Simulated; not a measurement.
WHCl2F5: molecular dynamics (part 1 of 3)

The run: molecular dynamics of WHCl2F5. Method and program: RKS PBE-D4/def2-SVP.

It belongs to a series of runs on one base structure; here: dynamics from the highest image of the converged band. Figures and captions count atoms from 1; the log counts them from 0 in places.

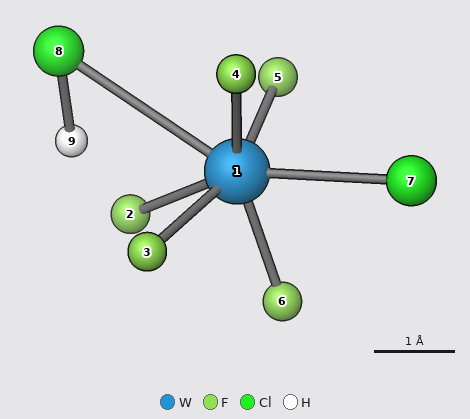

**Figure 1.** The starting structure (ball-and-stick view, seen at a tilt; atoms are numbered from 1 in the order of the input). Sticks mark near contacts.

Input file
```yaml
crystal:
  periodic: [false, false, false]
  atoms:
    - { symbol: W, position_ang: [0.189549, 0.150159, -0.118798] }
    - { symbol: F, position_ang: [0.484613, -0.406705, 1.893951] }
    - { symbol: F, position_ang: [2.034578, -0.047711, -0.24256] }
    - { symbol: F, position_ang: [0.452917, 1.703412, -1.123493] }
    - { symbol: F, position_ang: [-1.454264, 0.6157, 0.610113] }
    - { symbol: F, position_ang: [0.129957, -1.716927, -0.02893] }
    - { symbol: Cl, position_ang: [-0.840751, -0.398056, -2.122134] }
    - { symbol: Cl, position_ang: [0.900893, 2.111957, 1.626518] }
    - { symbol: H, position_ang: [0.744507, 0.740472, 2.203131] }
basis:
  gaussian: { orbitals: def2-SVP }
hamiltonian:
  xc: pbe
  dispersion: d4
md:
  timestep: 0.5
  n_steps: 200
  ensemble: nve
  temperature: 100.0
  initial_velocities: maxwell_boltzmann
  seed: 8788
```

Run on 4 threads of Arm Neoverse V2, 24 GiB of memory available, shared host.

Launch command:
```bash
dft run input.yaml --threads 4 --pin off --max-ram 5120MiB --backend cpu --events-out ev --progress --plain --runs-dir out
```

Log
```
Engine: dft, aarch64-unknown-linux-gnu
Functional definition: PBE
  parameter kappa = 0.804
  parameter beta = 0.06672455060314922
  exchange = pbe_x(kappa = kappa, mu = beta*pi^2/3)
  correlation = pbe_c(beta = beta)
1495 factors; their error is unknown
mean field evaluation 1: about -40426.3238 eV, gradient 8.3e1 eV
mean field evaluation 2: about -40199.9255 eV, gradient 3.4e2 eV
mean field evaluation 4: about -40436.2145 eV, gradient 3.9e1 eV
mean field evaluation 8: about -40438.8119 eV, gradient 9.4e-1 eV
mean field evaluation 16: about -40438.7168 eV, gradient 4.3e-3 eV
mean field -40438.71684033 eV, -1486.0954335354 hartree, gradient 2.0e-5 eV, S^2 0.000000; 0 other end points of the search recorded, 0 dependent functions left out
the calculation of the forces begins
reference -40438.71691148 eV, -1486.0954361499 hartree; 47, 47 occupied and 96, 96 virtual orbitals, 1495 factors
md step     0: t =     0.00 fs  T =   100.0 K  F+E_penalty+E_count = -40439.01893565 eV  E_kin = 0.090482 eV  conserved = -40438.92845365 eV  (34 SCF iters)
these checks for a lower state are left out or cut short: starts, cluster_reference, orbital_swaps, neighbouring_geometries, increment
1495 factors; their error is unknown
mean field -40438.71662458 eV, -1486.0954256068 hartree, gradient 1.6e-5 eV, S^2 0.000000; 0 other end points of the search recorded, 0 dependent functions left out
the calculation of the forces begins
reference -40438.71669573 eV, -1486.0954282214 hartree; 47, 47 occupied and 96, 96 virtual orbitals, 1495 factors
md step     1: t =     0.50 fs  T =    99.8 K  F+E_penalty+E_count = -40439.01878802 eV  E_kin = 0.090334 eV  conserved = -40438.92845353 eV  (34 SCF iters, 7 dispersion substeps)
[... from here on the SCF iterations and repeated set-up lines of each step are left out, up to the last step ...]
md step     2: t =     1.00 fs  T =    99.4 K  F+E_penalty+E_count = -40439.01836843 eV  E_kin = 0.089915 eV  conserved = -40438.92845304 eV  (34 SCF iters, 7 dispersion substeps)
md step     3: t =     1.50 fs  T =    98.6 K  F+E_penalty+E_count = -40439.01768514 eV  E_kin = 0.089233 eV  conserved = -40438.92845218 eV  (34 SCF iters, 7 dispersion substeps)
md step     4: t =     2.00 fs  T =    97.6 K  F+E_penalty+E_count = -40439.01675194 eV  E_kin = 0.088301 eV  conserved = -40438.92845104 eV  (34 SCF iters, 7 dispersion substeps)
md step     5: t =     2.50 fs  T =    96.3 K  F+E_penalty+E_count = -40439.01558738 eV  E_kin = 0.087138 eV  conserved = -40438.92844965 eV  (34 SCF iters, 7 dispersion substeps)
md step     6: t =     3.00 fs  T =    94.8 K  F+E_penalty+E_count = -40439.01421400 eV  E_kin = 0.085766 eV  conserved = -40438.92844808 eV  (34 SCF iters, 7 dispersion substeps)
md step     7: t =     3.50 fs  T =    93.1 K  F+E_penalty+E_count = -40439.01265732 eV  E_kin = 0.084211 eV  conserved = -40438.92844638 eV  (34 SCF iters, 7 dispersion substeps)
md step     8: t =     4.00 fs  T =    91.2 K  F+E_penalty+E_count = -40439.01094477 eV  E_kin = 0.082500 eV  conserved = -40438.92844464 eV  (34 SCF iters, 7 dispersion substeps)
md step     9: t =     4.50 fs  T =    89.1 K  F+E_penalty+E_count = -40439.00910449 eV  E_kin = 0.080662 eV  conserved = -40438.92844292 eV  (34 SCF iters, 7 dispersion substeps)
md step    10: t =     5.00 fs  T =    87.0 K  F+E_penalty+E_count = -40439.00716423 eV  E_kin = 0.078723 eV  conserved = -40438.92844128 eV  (34 SCF iters, 7 dispersion substeps)
md step    11: t =     5.50 fs  T =    84.8 K  F+E_penalty+E_count = -40439.00515027 eV  E_kin = 0.076711 eV  conserved = -40438.92843975 eV  (34 SCF iters, 7 dispersion substeps)
md step    12: t =     6.00 fs  T =    82.5 K  F+E_penalty+E_count = -40439.00308656 eV  E_kin = 0.074648 eV  conserved = -40438.92843847 eV  (34 SCF iters, 7 dispersion substeps)
md step    13: t =     6.50 fs  T =    80.2 K  F+E_penalty+E_count = -40439.00099374 eV  E_kin = 0.072556 eV  conserved = -40438.92843744 eV  (33 SCF iters, 7 dispersion substeps)
md step    14: t =     7.00 fs  T =    77.9 K  F+E_penalty+E_count = -40438.99888867 eV  E_kin = 0.070452 eV  conserved = -40438.92843666 eV  (34 SCF iters, 7 dispersion substeps)
md step    15: t =     7.50 fs  T =    75.5 K  F+E_penalty+E_count = -40438.99678407 eV  E_kin = 0.068348 eV  conserved = -40438.92843616 eV  (34 SCF iters, 7 dispersion substeps)
md step    16: t =     8.00 fs  T =    73.2 K  F+E_penalty+E_count = -40438.99468834 eV  E_kin = 0.066252 eV  conserved = -40438.92843592 eV  (34 SCF iters, 7 dispersion substeps)
md step    17: t =     8.50 fs  T =    70.9 K  F+E_penalty+E_count = -40438.99260579 eV  E_kin = 0.064170 eV  conserved = -40438.92843592 eV  (34 SCF iters, 7 dispersion substeps)
md step    18: t =     9.00 fs  T =    68.6 K  F+E_penalty+E_count = -40438.99053684 eV  E_kin = 0.062101 eV  conserved = -40438.92843598 eV  (34 SCF iters, 7 dispersion substeps)
md step    19: t =     9.50 fs  T =    66.4 K  F+E_penalty+E_count = -40438.98847933 eV  E_kin = 0.060043 eV  conserved = -40438.92843633 eV  (34 SCF iters, 7 dispersion substeps)
md step    20: t =    10.00 fs  T =    64.1 K  F+E_penalty+E_count = -40438.98642865 eV  E_kin = 0.057992 eV  conserved = -40438.92843673 eV  (34 SCF iters, 7 dispersion substeps)
md step    21: t =    10.50 fs  T =    61.8 K  F+E_penalty+E_count = -40438.98437943 eV  E_kin = 0.055942 eV  conserved = -40438.92843714 eV  (34 SCF iters, 7 dispersion substeps)
md step    22: t =    11.00 fs  T =    59.6 K  F+E_penalty+E_count = -40438.98232709 eV  E_kin = 0.053889 eV  conserved = -40438.92843782 eV  (34 SCF iters, 7 dispersion substeps)
md step    23: t =    11.50 fs  T =    57.3 K  F+E_penalty+E_count = -40438.98026780 eV  E_kin = 0.051830 eV  conserved = -40438.92843791 eV  (34 SCF iters, 7 dispersion substeps)
md step    24: t =    12.00 fs  T =    55.0 K  F+E_penalty+E_count = -40438.97820210 eV  E_kin = 0.049764 eV  conserved = -40438.92843772 eV  (34 SCF iters, 7 dispersion substeps)
md step    25: t =    12.50 fs  T =    52.7 K  F+E_penalty+E_count = -40438.97613471 eV  E_kin = 0.047698 eV  conserved = -40438.92843717 eV  (34 SCF iters, 7 dispersion substeps)
md step    26: t =    13.00 fs  T =    50.4 K  F+E_penalty+E_count = -40438.97407580 eV  E_kin = 0.045640 eV  conserved = -40438.92843626 eV  (34 SCF iters, 7 dispersion substeps)
md step    27: t =    13.50 fs  T =    48.2 K  F+E_penalty+E_count = -40438.97204148 eV  E_kin = 0.043607 eV  conserved = -40438.92843494 eV  (34 SCF iters, 7 dispersion substeps)
md step    28: t =    14.00 fs  T =    46.0 K  F+E_penalty+E_count = -40438.97005382 eV  E_kin = 0.041620 eV  conserved = -40438.92843332 eV  (34 SCF iters, 7 dispersion substeps)
md step    29: t =    14.50 fs  T =    43.9 K  F+E_penalty+E_count = -40438.96814017 eV  E_kin = 0.039708 eV  conserved = -40438.92843177 eV  (34 SCF iters, 7 dispersion substeps)
md step    30: t =    15.00 fs  T =    41.9 K  F+E_penalty+E_count = -40438.96633046 eV  E_kin = 0.037901 eV  conserved = -40438.92842981 eV  (33 SCF iters, 7 dispersion substeps)
md step    31: t =    15.50 fs  T =    40.0 K  F+E_penalty+E_count = -40438.96465675 eV  E_kin = 0.036229 eV  conserved = -40438.92842794 eV  (34 SCF iters, 7 dispersion substeps)
md step    32: t =    16.00 fs  T =    38.4 K  F+E_penalty+E_count = -40438.96314914 eV  E_kin = 0.034723 eV  conserved = -40438.92842634 eV  (34 SCF iters, 7 dispersion substeps)
md step    33: t =    16.50 fs  T =    36.9 K  F+E_penalty+E_count = -40438.96183309 eV  E_kin = 0.033408 eV  conserved = -40438.92842521 eV  (34 SCF iters, 7 dispersion substeps)
md step    34: t =    17.00 fs  T =    35.7 K  F+E_penalty+E_count = -40438.96072635 eV  E_kin = 0.032302 eV  conserved = -40438.92842471 eV  (34 SCF iters, 7 dispersion substeps)
md step    35: t =    17.50 fs  T =    34.7 K  F+E_penalty+E_count = -40438.95983659 eV  E_kin = 0.031412 eV  conserved = -40438.92842493 eV  (34 SCF iters, 7 dispersion substeps)
md step    36: t =    18.00 fs  T =    34.0 K  F+E_penalty+E_count = -40438.95915988 eV  E_kin = 0.030734 eV  conserved = -40438.92842591 eV  (34 SCF iters, 7 dispersion substeps)
md step    37: t =    18.50 fs  T =    33.4 K  F+E_penalty+E_count = -40438.95868042 eV  E_kin = 0.030253 eV  conserved = -40438.92842756 eV  (34 SCF iters, 7 dispersion substeps)
md step    38: t =    19.00 fs  T =    33.1 K  F+E_penalty+E_count = -40438.95837173 eV  E_kin = 0.029942 eV  conserved = -40438.92842974 eV  (34 SCF iters, 7 dispersion substeps)
md step    39: t =    19.50 fs  T =    32.9 K  F+E_penalty+E_count = -40438.95819905 eV  E_kin = 0.029767 eV  conserved = -40438.92843221 eV  (34 SCF iters, 7 dispersion substeps)
md step    40: t =    20.00 fs  T =    32.8 K  F+E_penalty+E_count = -40438.95812291 eV  E_kin = 0.029688 eV  conserved = -40438.92843473 eV  (34 SCF iters, 7 dispersion substeps)
md step    41: t =    20.50 fs  T =    32.8 K  F+E_penalty+E_count = -40438.95810324 eV  E_kin = 0.029666 eV  conserved = -40438.92843702 eV  (35 SCF iters, 7 dispersion substeps)
md step    42: t =    21.00 fs  T =    32.8 K  F+E_penalty+E_count = -40438.95810348 eV  E_kin = 0.029665 eV  conserved = -40438.92843868 eV  (34 SCF iters, 7 dispersion substeps)
md step    43: t =    21.50 fs  T =    32.8 K  F+E_penalty+E_count = -40438.95809496 eV  E_kin = 0.029655 eV  conserved = -40438.92843985 eV  (34 SCF iters, 7 dispersion substeps)
md step    44: t =    22.00 fs  T =    32.7 K  F+E_penalty+E_count = -40438.95805880 eV  E_kin = 0.029619 eV  conserved = -40438.92844017 eV  (34 SCF iters, 7 dispersion substeps)
md step    45: t =    22.50 fs  T =    32.7 K  F+E_penalty+E_count = -40438.95798845 eV  E_kin = 0.029549 eV  conserved = -40438.92843979 eV  (34 SCF iters, 7 dispersion substeps)
md step    46: t =    23.00 fs  T =    32.5 K  F+E_penalty+E_count = -40438.95788937 eV  E_kin = 0.029451 eV  conserved = -40438.92843873 eV  (34 SCF iters, 7 dispersion substeps)
md step    47: t =    23.50 fs  T =    32.4 K  F+E_penalty+E_count = -40438.95777808 eV  E_kin = 0.029341 eV  conserved = -40438.92843711 eV  (34 SCF iters, 7 dispersion substeps)
md step    48: t =    24.00 fs  T =    32.3 K  F+E_penalty+E_count = -40438.95767965 eV  E_kin = 0.029245 eV  conserved = -40438.92843485 eV  (34 SCF iters, 7 dispersion substeps)
md step    49: t =    24.50 fs  T =    32.3 K  F+E_penalty+E_count = -40438.95762559 eV  E_kin = 0.029193 eV  conserved = -40438.92843277 eV  (34 SCF iters, 7 dispersion substeps)
md step    50: t =    25.00 fs  T =    32.3 K  F+E_penalty+E_count = -40438.95764846 eV  E_kin = 0.029218 eV  conserved = -40438.92843081 eV  (34 SCF iters, 7 dispersion substeps)
md step    51: t =    25.50 fs  T =    32.4 K  F+E_penalty+E_count = -40438.95777934 eV  E_kin = 0.029350 eV  conserved = -40438.92842926 eV  (34 SCF iters, 7 dispersion substeps)
md step    52: t =    26.00 fs  T =    32.7 K  F+E_penalty+E_count = -40438.95804377 eV  E_kin = 0.029616 eV  conserved = -40438.92842816 eV  (35 SCF iters, 7 dispersion substeps)
md step    53: t =    26.50 fs  T =    33.2 K  F+E_penalty+E_count = -40438.95845925 eV  E_kin = 0.030032 eV  conserved = -40438.92842771 eV  (35 SCF iters, 7 dispersion substeps)
md step    54: t =    27.00 fs  T =    33.8 K  F+E_penalty+E_count = -40438.95903296 eV  E_kin = 0.030605 eV  conserved = -40438.92842796 eV  (35 SCF iters, 7 dispersion substeps)
md step    55: t =    27.50 fs  T =    34.6 K  F+E_penalty+E_count = -40438.95976075 eV  E_kin = 0.031332 eV  conserved = -40438.92842897 eV  (35 SCF iters, 7 dispersion substeps)
md step    56: t =    28.00 fs  T =    35.6 K  F+E_penalty+E_count = -40438.96062709 eV  E_kin = 0.032197 eV  conserved = -40438.92843058 eV  (34 SCF iters, 7 dispersion substeps)
md step    57: t =    28.50 fs  T =    36.7 K  F+E_penalty+E_count = -40438.96160627 eV  E_kin = 0.033174 eV  conserved = -40438.92843271 eV  (33 SCF iters, 7 dispersion substeps)
md step    58: t =    29.00 fs  T =    37.8 K  F+E_penalty+E_count = -40438.96266435 eV  E_kin = 0.034229 eV  conserved = -40438.92843518 eV  (34 SCF iters, 7 dispersion substeps)
md step    59: t =    29.50 fs  T =    39.0 K  F+E_penalty+E_count = -40438.96376187 eV  E_kin = 0.035324 eV  conserved = -40438.92843780 eV  (34 SCF iters, 7 dispersion substeps)
md step    60: t =    30.00 fs  T =    40.2 K  F+E_penalty+E_count = -40438.96485707 eV  E_kin = 0.036417 eV  conserved = -40438.92844035 eV  (34 SCF iters, 7 dispersion substeps)
md step    61: t =    30.50 fs  T =    41.4 K  F+E_penalty+E_count = -40438.96590932 eV  E_kin = 0.037467 eV  conserved = -40438.92844261 eV  (34 SCF iters, 7 dispersion substeps)
md step    62: t =    31.00 fs  T =    42.5 K  F+E_penalty+E_count = -40438.96688240 eV  E_kin = 0.038438 eV  conserved = -40438.92844444 eV  (36 SCF iters, 7 dispersion substeps)
md step    63: t =    31.50 fs  T =    43.4 K  F+E_penalty+E_count = -40438.96774727 eV  E_kin = 0.039302 eV  conserved = -40438.92844567 eV  (33 SCF iters, 7 dispersion substeps)
md step    64: t =    32.00 fs  T =    44.2 K  F+E_penalty+E_count = -40438.96848426 eV  E_kin = 0.040038 eV  conserved = -40438.92844622 eV  (34 SCF iters, 7 dispersion substeps)
md step    65: t =    32.50 fs  T =    44.9 K  F+E_penalty+E_count = -40438.96908425 eV  E_kin = 0.040638 eV  conserved = -40438.92844610 eV  (34 SCF iters, 7 dispersion substeps)
md step    66: t =    33.00 fs  T =    45.4 K  F+E_penalty+E_count = -40438.96954887 eV  E_kin = 0.041104 eV  conserved = -40438.92844536 eV  (34 SCF iters, 7 dispersion substeps)
md step    67: t =    33.50 fs  T =    45.8 K  F+E_penalty+E_count = -40438.96988970 eV  E_kin = 0.041446 eV  conserved = -40438.92844413 eV  (34 SCF iters, 7 dispersion substeps)
md step    68: t =    34.00 fs  T =    46.1 K  F+E_penalty+E_count = -40438.97012643 eV  E_kin = 0.041684 eV  conserved = -40438.92844252 eV  (34 SCF iters, 7 dispersion substeps)
md step    69: t =    34.50 fs  T =    46.2 K  F+E_penalty+E_count = -40438.97028447 eV  E_kin = 0.041844 eV  conserved = -40438.92844059 eV  (34 SCF iters, 7 dispersion substeps)
md step    70: t =    35.00 fs  T =    46.4 K  F+E_penalty+E_count = -40438.97039259 eV  E_kin = 0.041954 eV  conserved = -40438.92843881 eV  (34 SCF iters, 7 dispersion substeps)
md step    71: t =    35.50 fs  T =    46.5 K  F+E_penalty+E_count = -40438.97047924 eV  E_kin = 0.042042 eV  conserved = -40438.92843723 eV  (34 SCF iters, 7 dispersion substeps)
md step    72: t =    36.00 fs  T =    46.6 K  F+E_penalty+E_count = -40438.97057043 eV  E_kin = 0.042134 eV  conserved = -40438.92843598 eV  (34 SCF iters, 7 dispersion substeps)
md step    73: t =    36.50 fs  T =    46.7 K  F+E_penalty+E_count = -40438.97068736 eV  E_kin = 0.042252 eV  conserved = -40438.92843505 eV  (34 SCF iters, 7 dispersion substeps)
md step    74: t =    37.00 fs  T =    46.9 K  F+E_penalty+E_count = -40438.97084527 eV  E_kin = 0.042411 eV  conserved = -40438.92843457 eV  (34 SCF iters, 7 dispersion substeps)
md step    75: t =    37.50 fs  T =    47.1 K  F+E_penalty+E_count = -40438.97105241 eV  E_kin = 0.042618 eV  conserved = -40438.92843448 eV  (33 SCF iters, 7 dispersion substeps)
md step    76: t =    38.00 fs  T =    47.4 K  F+E_penalty+E_count = -40438.97131026 eV  E_kin = 0.042875 eV  conserved = -40438.92843477 eV  (34 SCF iters, 7 dispersion substeps)
md step    77: t =    38.50 fs  T =    47.7 K  F+E_penalty+E_count = -40438.97161438 eV  E_kin = 0.043179 eV  conserved = -40438.92843560 eV  (34 SCF iters, 7 dispersion substeps)
md step    78: t =    39.00 fs  T =    48.1 K  F+E_penalty+E_count = -40438.97195454 eV  E_kin = 0.043518 eV  conserved = -40438.92843639 eV  (34 SCF iters, 7 dispersion substeps)
md step    79: t =    39.50 fs  T =    48.5 K  F+E_penalty+E_count = -40438.97231763 eV  E_kin = 0.043880 eV  conserved = -40438.92843729 eV  (34 SCF iters, 7 dispersion substeps)
md step    80: t =    40.00 fs  T =    48.9 K  F+E_penalty+E_count = -40438.97268804 eV  E_kin = 0.044250 eV  conserved = -40438.92843812 eV  (34 SCF iters, 7 dispersion substeps)
md step    81: t =    40.50 fs  T =    49.3 K  F+E_penalty+E_count = -40438.97304977 eV  E_kin = 0.044611 eV  conserved = -40438.92843899 eV  (34 SCF iters, 7 dispersion substeps)
md step    82: t =    41.00 fs  T =    49.7 K  F+E_penalty+E_count = -40438.97338709 eV  E_kin = 0.044947 eV  conserved = -40438.92843975 eV  (34 SCF iters, 7 dispersion substeps)
md step    83: t =    41.50 fs  T =    50.0 K  F+E_penalty+E_count = -40438.97368603 eV  E_kin = 0.045246 eV  conserved = -40438.92844034 eV  (34 SCF iters, 7 dispersion substeps)
md step    84: t =    42.00 fs  T =    50.3 K  F+E_penalty+E_count = -40438.97393507 eV  E_kin = 0.045494 eV  conserved = -40438.92844075 eV  (35 SCF iters, 7 dispersion substeps)
md step    85: t =    42.50 fs  T =    50.5 K  F+E_penalty+E_count = -40438.97412589 eV  E_kin = 0.045685 eV  conserved = -40438.92844118 eV  (33 SCF iters, 7 dispersion substeps)
md step    86: t =    43.00 fs  T =    50.6 K  F+E_penalty+E_count = -40438.97425284 eV  E_kin = 0.045812 eV  conserved = -40438.92844116 eV  (34 SCF iters, 7 dispersion substeps)
md step    87: t =    43.50 fs  T =    50.7 K  F+E_penalty+E_count = -40438.97431451 eV  E_kin = 0.045873 eV  conserved = -40438.92844106 eV  (34 SCF iters, 7 dispersion substeps)
md step    88: t =    44.00 fs  T =    50.7 K  F+E_penalty+E_count = -40438.97431227 eV  E_kin = 0.045872 eV  conserved = -40438.92844065 eV  (34 SCF iters, 7 dispersion substeps)
md step    89: t =    44.50 fs  T =    50.6 K  F+E_penalty+E_count = -40438.97425092 eV  E_kin = 0.045811 eV  conserved = -40438.92843995 eV  (34 SCF iters, 7 dispersion substeps)
md step    90: t =    45.00 fs  T =    50.5 K  F+E_penalty+E_count = -40438.97413841 eV  E_kin = 0.045699 eV  conserved = -40438.92843923 eV  (34 SCF iters, 7 dispersion substeps)
md step    91: t =    45.50 fs  T =    50.3 K  F+E_penalty+E_count = -40438.97398473 eV  E_kin = 0.045546 eV  conserved = -40438.92843841 eV  (34 SCF iters, 7 dispersion substeps)
md step    92: t =    46.00 fs  T =    50.1 K  F+E_penalty+E_count = -40438.97380199 eV  E_kin = 0.045364 eV  conserved = -40438.92843751 eV  (34 SCF iters, 7 dispersion substeps)
md step    93: t =    46.50 fs  T =    49.9 K  F+E_penalty+E_count = -40438.97360368 eV  E_kin = 0.045167 eV  conserved = -40438.92843657 eV  (34 SCF iters, 7 dispersion substeps)
md step    94: t =    47.00 fs  T =    49.7 K  F+E_penalty+E_count = -40438.97340412 eV  E_kin = 0.044968 eV  conserved = -40438.92843564 eV  (34 SCF iters, 7 dispersion substeps)
md step    95: t =    47.50 fs  T =    49.5 K  F+E_penalty+E_count = -40438.97321766 eV  E_kin = 0.044783 eV  conserved = -40438.92843466 eV  (34 SCF iters, 7 dispersion substeps)
md step    96: t =    48.00 fs  T =    49.3 K  F+E_penalty+E_count = -40438.97305843 eV  E_kin = 0.044625 eV  conserved = -40438.92843384 eV  (34 SCF iters, 7 dispersion substeps)
md step    97: t =    48.50 fs  T =    49.2 K  F+E_penalty+E_count = -40438.97293923 eV  E_kin = 0.044506 eV  conserved = -40438.92843315 eV  (34 SCF iters, 7 dispersion substeps)
md step    98: t =    49.00 fs  T =    49.1 K  F+E_penalty+E_count = -40438.97287129 eV  E_kin = 0.044439 eV  conserved = -40438.92843268 eV  (34 SCF iters, 7 dispersion substeps)
md step    99: t =    49.50 fs  T =    49.1 K  F+E_penalty+E_count = -40438.97286342 eV  E_kin = 0.044431 eV  conserved = -40438.92843227 eV  (34 SCF iters, 7 dispersion substeps)
md step   100: t =    50.00 fs  T =    49.2 K  F+E_penalty+E_count = -40438.97292219 eV  E_kin = 0.044490 eV  conserved = -40438.92843214 eV  (34 SCF iters, 7 dispersion substeps)
md step   101: t =    50.50 fs  T =    49.3 K  F+E_penalty+E_count = -40438.97305103 eV  E_kin = 0.044619 eV  conserved = -40438.92843218 eV  (33 SCF iters, 7 dispersion substeps)
md step   102: t =    51.00 fs  T =    49.5 K  F+E_penalty+E_count = -40438.97325035 eV  E_kin = 0.044818 eV  conserved = -40438.92843233 eV  (34 SCF iters, 7 dispersion substeps)
```

Cost: the PBE-D4/def2-SVP dynamics run behind this (9 atoms in its input) needed 7.8 min of wall time on 4 threads of Arm Neoverse V2. The machine was shared with other jobs. The program was a development build.
